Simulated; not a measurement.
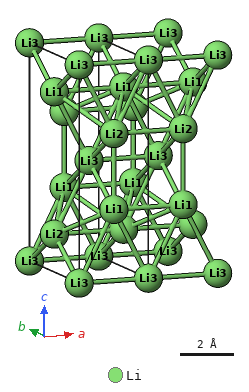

Solid Li (a generated structure, set up in Immm), before the relaxation. The picture is a ball-and-stick view of the conventional cell (2 times the calculation's cell), repeated 2 × 1 × 1 with one cell outlined, seen slightly off an axis. Lengths and directions refer to the drawn axes.

Computed with an electronic-structure code, DFT PBE, scalar-relativistic, plane waves, PAW.

The input:
```yaml
crystal:
  lattice:
    - [-1.4123164598, 2.5454455816, 4.2022591967]
    - [1.4123164598, -2.5454455816, 4.2022591967]
    - [1.4123164598, 2.5454455816, -4.2022591967]
  atoms:
    - { symbol: Li, position: [0.3261562216, 0.8261562216, 0.5] }
    - { symbol: Li, position: [0.6738437784, 0.1738437784, 0.5] }
    - { symbol: Li, position: [0.0, 0.0, 0.0] }
basis:
  ecutwfc: 420
kpoints:
  mp_grid: { grid: [18, 18, 18] }
hamiltonian:
  xc: pbe
scf:
  occupations: { method: gaussian, width: 0.1 }
output:
  forces: true
  stress: true
  eigenvalues: true
relax:
  adjacent_minimum: "off"
  f_tol: 0.01
  max_steps: 80
  cell: { stress_tol: 0.05 }
```

Run as
```bash
dft run input.yaml --threads 1 --pin off --max-ram 2560MiB --backend cpu --events-out ev --progress --plain --runs-dir out
```

What does the optimiser find from here?

Answer. The largest moves relative to the cell, 0.011 Å, are those of Li1 and Li2. Li2 goes along +c. The drawn cell changes as follows: a 2.825 → 2.861 Å (+1.3 %), b 5.091 → 5.058 Å (−0.6 %), c 8.405 → 8.414 Å (+0.1 %); the volume changes by +0.8 %. Some distances before and after: Li1–Li1 2.825 → 2.861 Å, Li1–Li2 2.922 → 2.948 Å, Li1–Li2 (another image) 3.180 → 3.167 Å, Li1–Li3 2.935 → 2.927 Å. The space group stays Immm (No. 71). Over 3 accepted moves (4 points after the start) the energy falls by 1.6 meV per cell of the calculation. Largest force component: 0.0097 eV/Å at the start, 0.0011 eV/Å at the end. The pressure goes from 0.09 to 0.01 GPa. The SCF was repeated once at an unchanged geometry on a basis and grid sized afresh for the cell, which shifted the energy by less than 0.05 meV per cell of the calculation at most.

Final geometry:

```
Li
1.0
    -1.43073    2.52892    4.20691
     1.43073   -2.52892    4.20691
     1.43073    2.52892   -4.20691
Li
3
Direct
  0.32481 0.82481 0.50000
  0.67519 0.17519 0.50000
  0.00000 0.00000 0.00000
```

The end point in the same view:

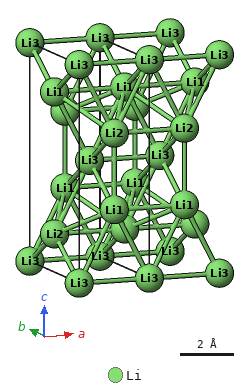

Timing: the PBE cell relaxation behind this (3 atoms in its input) took 2.3 min (wall time) on one thread of Arm Neoverse V1, with a peak memory of 0.79 GiB. The host was shared with other jobs. The program was a development build.
